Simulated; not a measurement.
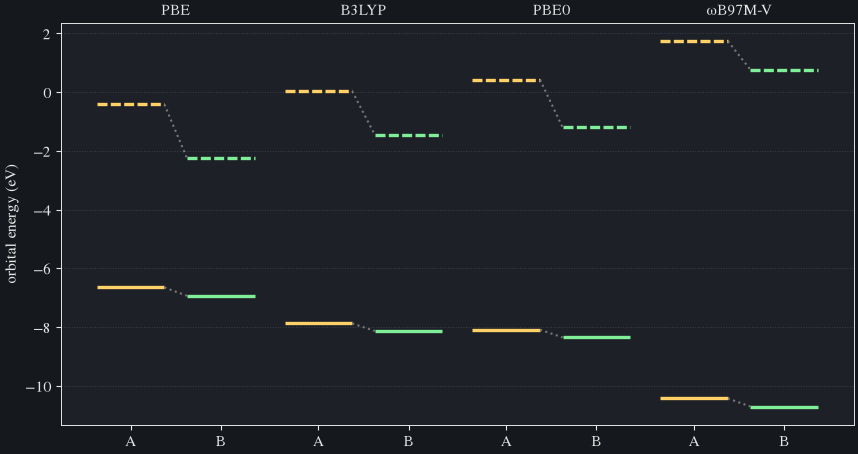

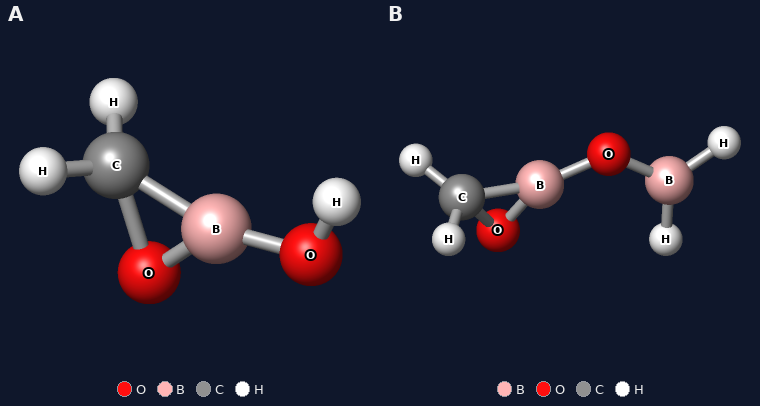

One change: A, CH₃BO₂ (SMILES OB1CO1), becomes B, CH₄B₂O₂ (SMILES BOB1CO1). H on O is replaced by BH₂. HOMO (solid) and LUMO (dashed) computed in def2-TZVPP at PBE0-D4/def2-TZVP geometries, both minima by their frequencies, gas phase. Empty levels above zero depend strongly on the basis.

Question: What does the change do to HOMO and LUMO?

Answer: PBE: the HOMO falls by 0.28 eV, the LUMO falls by 1.83 eV, and the separation goes from 6.23 to 4.69 eV. B3LYP: the HOMO falls by 0.26 eV, the LUMO falls by 1.48 eV, and the separation goes from 7.91 to 6.68 eV. PBE0: the HOMO falls by 0.27 eV, the LUMO falls by 1.62 eV, and the separation goes from 8.51 to 7.15 eV. ωB97M-V: the HOMO falls by 0.28 eV, the LUMO falls by 0.97 eV, and the separation goes from 12.16 to 11.47 eV.

Question: Do the functionals agree on the effect?

Answer: They agree on the direction for both levels; the HOMO shift lies between −0.28 and −0.26 eV and the LUMO shift between −1.83 and −0.97 eV, while the separations themselves differ by up to 6.8 eV between functionals.

Known limits of this run: one conformer of each flexible molecule.
